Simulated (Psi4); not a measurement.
# Excited-state calculation of CH6B (charge −1) (part 2 of 2)

Continued. System: CH6B, charge −1, SMILES [H][B-]([H])([H])C. Method: TDHF/2ZaPa-NR, UHF (Psi4 1.11). The geometry comes from this level: GFN2-xTB (4 decimals). The settings are looser than a standard set-up, so the numbers are not reference values.

Geometry of the input (Å):
```
B  -0.0021  0.0030  -0.8203
C  0.0022  -0.0028  0.8288
H  -1.0102  0.0419  1.2453
H  0.5502  0.8499  1.2449
H  0.4696  -0.9054  1.2389
H  1.1514  -0.0352  -1.2491
H  -0.5462  1.0242  -1.2403
H  -0.6150  -0.9756  -1.2483
```

What the program printed, continued:
```
******************************************************************************************
**********                               WARNING                                **********
**********       The names of excited state variables changed between 1.5       **********
**********     and 1.6. For a quick solution, remove the symmetry specifier     **********
**********   from the variable name. For full details, see 'Notes on Psivars'   **********
**********                        in the documentation.                         **********
******************************************************************************************

         ---------------------------------------------------------
                         TDSCF excitation energies
         ---------------------------------------------------------

  ==> Options <==

     Residual threshold  : 1.0000e-04
     Initial guess       : denominators
     Reference           : UHF
     Solver type         : RPA (Hamiltonian)

  ==> Requested Excitations <==

      6 singlet states with A symmetry

  ==> Seeking the lowest 6 singlet states with A symmetry

                        Generalized Hamiltonian Solver

  ==> Options <==

    Max number of iterations        = 60
    Eigenvector tolerance           = 1.0000e-04
    Max number of expansion vectors = 1200

  => Iterations <=
                              Max[D[value]]     Max[|R|]   # vectors
  HamiltonianSolver iter   1:   2.30353e-01  8.67609e-02     24
  HamiltonianSolver iter   2:   1.64883e-02  6.11544e-02     36
  HamiltonianSolver iter   3:   3.26321e-03  3.18313e-02     48
  HamiltonianSolver iter   4:   1.32129e-03  3.03955e-02     60
  HamiltonianSolver iter   5:   2.15506e-03  9.80872e-02     72
  HamiltonianSolver iter   6:   4.23410e-03  3.50208e-02     84
  HamiltonianSolver iter   7:   3.86573e-04  1.45527e-02     96
  HamiltonianSolver iter   8:   5.11213e-05  6.02771e-03    108
  HamiltonianSolver iter   9:   7.85497e-06  2.00780e-03    116
  HamiltonianSolver iter  10:   6.93070e-07  5.95401e-04    124
  HamiltonianSolver iter  11:   5.94577e-08  1.79488e-04    128
  HamiltonianSolver iter  12:   3.93214e-09  4.99378e-05    130      Converged

******************************************************************************************
**********                               WARNING                                **********
**********  Length-gauge rotatory strengths are **NOT** gauge-origin invariant  **********
******************************************************************************************

                                    Excitation Energy         Total Energy        Oscillator Strength             Rotatory Strength
     #   Sym: GS->ES (Trans)        au              eV              au          au (length)    au (velocity)    au (length)    au (velocity)
    ---- -------------------- --------------- --------------- --------------- --------------- --------------- --------------- ---------------
     1        A->A (1 A)       0.19934         5.42429        -65.81902        0.0000          0.0000         -0.0000          0.0000
     2        A->A (1 A)       0.19942         5.42642        -65.81894        0.0000          0.0000         -0.0000         -0.0000
     3        A->A (1 A)       0.21090         5.73898        -65.80746        0.0483          0.0425          0.0005          0.0004
     4        A->A (1 A)       0.21098         5.74094        -65.80738        0.0482          0.0424          0.0004          0.0003
     5        A->A (1 A)       0.21129         5.74947        -65.80707        0.0000          0.0000          0.0000          0.0000
     6        A->A (1 A)       0.22000         5.98654        -65.79836        0.0000          0.0000         -0.0000         -0.0000

Contributing excitations and de-excitations
Only contributions with abs(coeff) > 1.00e-01 will be printed:

Excited State    1 (1 A):   0.19934 au   228.57 nm f = 0.0000
Alpha orbitals:
  Sums of squares: Xssq =  5.015866e-01; Yssq =  1.586623e-03; Xssq - Yssq =  5.000000e-01
      8a (a) ->  11a (a)   -0.110674 ( 1.225%)
      8a (a) ->  17a (a)    0.126238 ( 1.594%)
      9a (a) ->  10a (a)    0.551837 (30.452%)
      9a (a) ->  11a (a)   -0.100963 ( 1.019%)
      9a (a) ->  12a (a)   -0.111586 ( 1.245%)
      9a (a) ->  13a (a)    0.100612 ( 1.012%)
      9a (a) ->  16a (a)    0.178707 ( 3.194%)
      9a (a) ->  18a (a)    0.126180 ( 1.592%)
      9a (a) ->  19a (a)    0.133223 ( 1.775%)
      9a (a) ->  22a (a)    0.165287 ( 2.732%)
Beta orbitals:
  Sums of squares: Xssq =  5.015866e-01; Yssq =  1.586623e-03; Xssq - Yssq =  5.000000e-01
      8a (b) ->  11a (b)    0.110674 ( 1.225%)
      8a (b) ->  17a (b)   -0.126238 ( 1.594%)
      9a (b) ->  10a (b)   -0.551837 (30.452%)
      9a (b) ->  11a (b)    0.100963 ( 1.019%)
      9a (b) ->  12a (b)    0.111586 ( 1.245%)
      9a (b) ->  13a (b)   -0.100612 ( 1.012%)
      9a (b) ->  16a (b)   -0.178707 ( 3.194%)
      9a (b) ->  18a (b)   -0.126180 ( 1.592%)
      9a (b) ->  19a (b)   -0.133223 ( 1.775%)
      9a (b) ->  22a (b)   -0.165287 ( 2.732%)

Excited State    2 (1 A):   0.19942 au   228.48 nm f = 0.0000
Alpha orbitals:
  Sums of squares: Xssq =  5.015845e-01; Yssq =  1.584548e-03; Xssq - Yssq =  5.000000e-01
      8a (a) ->  10a (a)   -0.551696 (30.437%)
      8a (a) ->  12a (a)   -0.109486 ( 1.199%)
      8a (a) ->  13a (a)   -0.104762 ( 1.098%)
      8a (a) ->  16a (a)   -0.178609 ( 3.190%)
      8a (a) ->  18a (a)    0.126151 ( 1.591%)
      8a (a) ->  19a (a)   -0.133059 ( 1.770%)
      8a (a) ->  22a (a)   -0.165221 ( 2.730%)
      9a (a) ->  11a (a)    0.111828 ( 1.251%)
      9a (a) ->  17a (a)   -0.126917 ( 1.611%)
Beta orbitals:
  Sums of squares: Xssq =  5.015845e-01; Yssq =  1.584548e-03; Xssq - Yssq =  5.000000e-01
      8a (b) ->  10a (b)    0.551696 (30.437%)
      8a (b) ->  12a (b)    0.109486 ( 1.199%)
      8a (b) ->  13a (b)    0.104762 ( 1.098%)
      8a (b) ->  16a (b)    0.178609 ( 3.190%)
      8a (b) ->  18a (b)   -0.126151 ( 1.591%)
      8a (b) ->  19a (b)    0.133059 ( 1.770%)
      8a (b) ->  22a (b)    0.165221 ( 2.730%)
      9a (b) ->  11a (b)   -0.111828 ( 1.251%)
      9a (b) ->  17a (b)    0.126917 ( 1.611%)

Excited State    3 (1 A):   0.21090 au   216.04 nm f = 0.0483
Alpha orbitals:
  Sums of squares: Xssq =  5.001044e-01; Yssq =  1.043842e-04; Xssq - Yssq =  5.000000e-01
      8a (a) ->  11a (a)    0.102901 ( 1.059%)
      8a (a) ->  12a (a)   -0.107354 ( 1.152%)
      9a (a) ->  10a (a)   -0.619910 (38.429%)
      9a (a) ->  11a (a)    0.108668 ( 1.181%)
      9a (a) ->  12a (a)    0.103392 ( 1.069%)
      9a (a) ->  16a (a)   -0.141190 ( 1.993%)
      9a (a) ->  22a (a)   -0.107107 ( 1.147%)
Beta orbitals:
  Sums of squares: Xssq =  5.001044e-01; Yssq =  1.043842e-04; Xssq - Yssq =  5.000000e-01
      8a (b) ->  11a (b)    0.102901 ( 1.059%)
      8a (b) ->  12a (b)   -0.107354 ( 1.152%)
      9a (b) ->  10a (b)   -0.619910 (38.429%)
      9a (b) ->  11a (b)    0.108668 ( 1.181%)
      9a (b) ->  12a (b)    0.103392 ( 1.069%)
      9a (b) ->  16a (b)   -0.141190 ( 1.993%)
      9a (b) ->  22a (b)   -0.107107 ( 1.147%)

Excited State    4 (1 A):   0.21098 au   215.97 nm f = 0.0482
Alpha orbitals:
  Sums of squares: Xssq =  5.001044e-01; Yssq =  1.044281e-04; Xssq - Yssq =  5.000000e-01
      8a (a) ->  10a (a)   -0.619632 (38.394%)
      8a (a) ->  11a (a)   -0.106248 ( 1.129%)
      8a (a) ->  12a (a)   -0.102324 ( 1.047%)
      8a (a) ->  16a (a)   -0.141175 ( 1.993%)
      8a (a) ->  22a (a)   -0.106999 ( 1.145%)
      9a (a) ->  11a (a)    0.103749 ( 1.076%)
      9a (a) ->  12a (a)   -0.108203 ( 1.171%)
Beta orbitals:
  Sums of squares: Xssq =  5.001044e-01; Yssq =  1.044281e-04; Xssq - Yssq =  5.000000e-01
      8a (b) ->  10a (b)   -0.619632 (38.394%)
      8a (b) ->  11a (b)   -0.106248 ( 1.129%)
      8a (b) ->  12a (b)   -0.102324 ( 1.047%)
      8a (b) ->  16a (b)   -0.141175 ( 1.993%)
      8a (b) ->  22a (b)   -0.106999 ( 1.145%)
      9a (b) ->  11a (b)    0.103749 ( 1.076%)
      9a (b) ->  12a (b)   -0.108203 ( 1.171%)

Excited State    5 (1 A):   0.21129 au   215.64 nm f = 0.0000
Alpha orbitals:
  Sums of squares: Xssq =  5.018815e-01; Yssq =  1.881536e-03; Xssq - Yssq =  5.000000e-01
      7a (a) ->  10a (a)    0.441771 (19.516%)
      7a (a) ->  13a (a)   -0.163735 ( 2.681%)
      7a (a) ->  19a (a)    0.102204 ( 1.045%)
      7a (a) ->  23a (a)    0.107580 ( 1.157%)
      8a (a) ->  12a (a)    0.263933 ( 6.966%)
      8a (a) ->  17a (a)    0.153881 ( 2.368%)
      8a (a) ->  18a (a)   -0.126412 ( 1.598%)
      9a (a) ->  11a (a)    0.265474 ( 7.048%)
      9a (a) ->  17a (a)   -0.126319 ( 1.596%)
      9a (a) ->  18a (a)   -0.154350 ( 2.382%)
Beta orbitals:
  Sums of squares: Xssq =  5.018815e-01; Yssq =  1.881536e-03; Xssq - Yssq =  5.000000e-01
      7a (b) ->  10a (b)   -0.441771 (19.516%)
      7a (b) ->  13a (b)    0.163735 ( 2.681%)
      7a (b) ->  19a (b)   -0.102204 ( 1.045%)
      7a (b) ->  23a (b)   -0.107580 ( 1.157%)
      8a (b) ->  12a (b)   -0.263933 ( 6.966%)
      8a (b) ->  17a (b)   -0.153881 ( 2.368%)
      8a (b) ->  18a (b)    0.126412 ( 1.598%)
      9a (b) ->  11a (b)   -0.265474 ( 7.048%)
      9a (b) ->  17a (b)    0.126319 ( 1.596%)
      9a (b) ->  18a (b)    0.154350 ( 2.382%)

Excited State    6 (1 A):   0.22000 au   207.11 nm f = 0.0000
Alpha orbitals:
  Sums of squares: Xssq =  5.013133e-01; Yssq =  1.313331e-03; Xssq - Yssq =  5.000000e-01
      7a (a) ->  10a (a)    0.292577 ( 8.560%)
      7a (a) ->  13a (a)   -0.421191 (17.740%)
      7a (a) ->  23a (a)    0.141960 ( 2.015%)
      8a (a) ->  12a (a)   -0.263361 ( 6.936%)
      8a (a) ->  17a (a)   -0.117580 ( 1.382%)
      9a (a) ->  11a (a)   -0.264884 ( 7.016%)
      9a (a) ->  18a (a)    0.117351 ( 1.377%)
Beta orbitals:
  Sums of squares: Xssq =  5.013133e-01; Yssq =  1.313331e-03; Xssq - Yssq =  5.000000e-01
      7a (b) ->  10a (b)   -0.292577 ( 8.560%)
      7a (b) ->  13a (b)    0.421191 (17.740%)
      7a (b) ->  23a (b)   -0.141960 ( 2.015%)
      8a (b) ->  12a (b)    0.263361 ( 6.936%)
      8a (b) ->  17a (b)    0.117580 ( 1.382%)
      9a (b) ->  11a (b)    0.264884 ( 7.016%)
      9a (b) ->  18a (b)   -0.117351 ( 1.377%)

******************************************************************************************
**********                               WARNING                                **********
**********       The names of excited state variables changed between 1.5       **********
**********     and 1.6. For a quick solution, remove the symmetry specifier     **********
**********   from the variable name. For full details, see 'Notes on Psivars'   **********
**********                        in the documentation.                         **********
******************************************************************************************
```

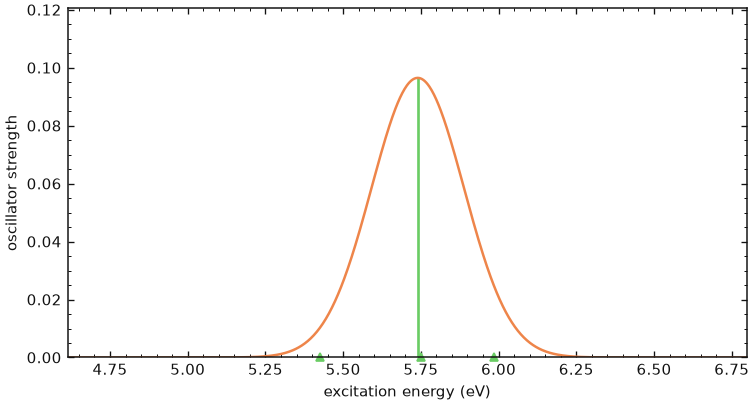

Computed excitations as sticks (degenerate states added up, dark ones marked on the axis), with a Gaussian envelope of 0.35 eV full width at half maximum, scaled to the tallest. Of the 6 states the lowest lies at 5.43 eV (f = 0.000); the strongest line is at 5.74 eV, or 216 nm (f = 0.097, summed over 2 states that lie within 0.004 eV).

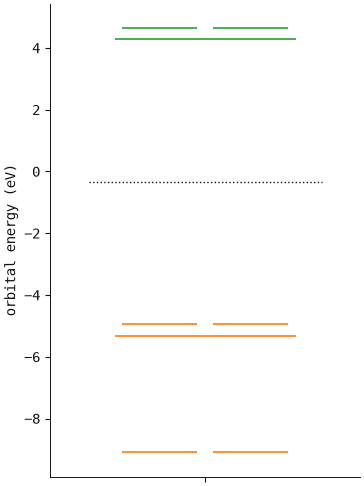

Orbital energies near the frontier; the dotted line parts filled from empty levels, and levels within 0.02 eV of each other stand side by side. Highest filled −4.95 eV, lowest empty 4.29 eV, 9.24 eV apart.

Summary:

- outcome: converged
- total energy: −66.018360 hartree
- basis functions: 72
- HOMO: −4.95 eV
- LUMO: 4.29 eV
- lowest excitation: 5.42 eV
- wall time: 9.6 s
- peak memory: 0.26 GiB

Remarks:

Settings noted for this run: d_convergence set to 0.0001. These settings are looser than, or depart from, a standard set-up, so the numbers are not reference values for this system.

Hardware used: one thread of Intel Xeon Platinum 8259CL (Skylake/Cascade Lake). The host was shared with other jobs.
